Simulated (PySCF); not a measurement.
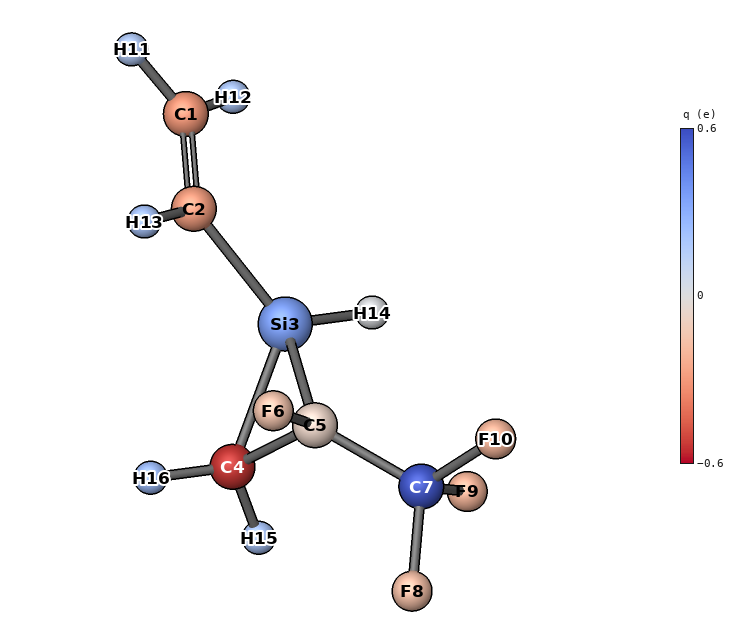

Atoms are coloured by their ESP-fitted charges. The geometry was computed by an optimisation with GFN2-xTB. No frequency run is at hand to confirm it as a minimum. Method: PBE0/pcSseg-1, gas phase (PySCF 2.14.0).

List the ESP-fitted charges.

```tsv
atom	value (e)
C1	−0.30
C2	−0.28
Si3	0.34
C4	−0.53
C5	−0.07
F6	−0.14
C7	0.57
F8	−0.16
F9	−0.20
F10	−0.20
H11	0.16
H12	0.18
H13	0.20
H14	0.01
H15	0.19
H16	0.23
```

The geometry is semi-empirical. Around Si such bond lengths and angles can be off by a tenth of an ångström or more and by several degrees, and values that hang on the shape move with them.

The PBE0/pcSseg-1 NMR shielding run behind this (16 atoms in its input) took 85 s (wall time) on one thread of Arm Neoverse N1, with a peak memory of 0.92 GiB. The host was shared, so the time is rough.
